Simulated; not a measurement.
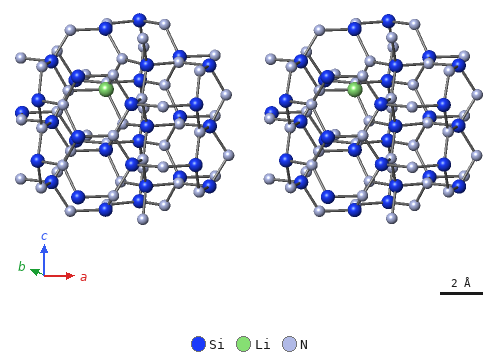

Two geometries of a defect cell of composition Si₁₇LiN₂₄ (cell charge +1), drawn at one scale. One is the start of a relaxation, the other its converged end. The picture is a ball-and-stick view of the atoms within 5.8 Å of the atom that moves most (axes of the cell of the calculation (origin shifted)), seen slightly off an axis.

All numbers below come from DFT, PBEsol, PAW, plane waves. (plane-wave cutoff 420 eV; k-point mesh 1 × 1 × 1; mesh shifted by (0.25, 0.25, 0.25); collinear spin; atoms relaxed in a fixed cell; force threshold 0.03 eV/Å; at most 80 steps)

Which one is relaxed?

Answer. The left one is the relaxed one. An N atom moves most: 0.19 Å along [1 0 −1]. By element the largest moves are N 0.19 Å, Si 0.08 Å, Li 0.02 Å. The cell stays as it was. Among the contacts that change: Li–N 1.680 → 1.858 Å, Li–N 1.733 → 1.855 Å, Li–N 1.772 → 1.889 Å, N–Si 1.778 → 1.688 Å. Bond angles that change, for instance: Si–N–Si 120.7° → 129.3°, Si–N–Si 120.4° → 127.2°, Si–N–Si 113.7° → 119.8°. Over 8 geometry steps the energy falls by 1.329 eV per cell of the calculation. The largest force component goes from 3.2 to 0.014 eV/Å. The run took 39 s on 7 threads of Arm Neoverse-V2, peak memory 1.2 GiB.

Limits of the set-up: the periodic images lie only 7.6 Å apart, so the values are limited by the cell's size; the cell is charged, on a uniform background, and energies carry no finite-size correction.
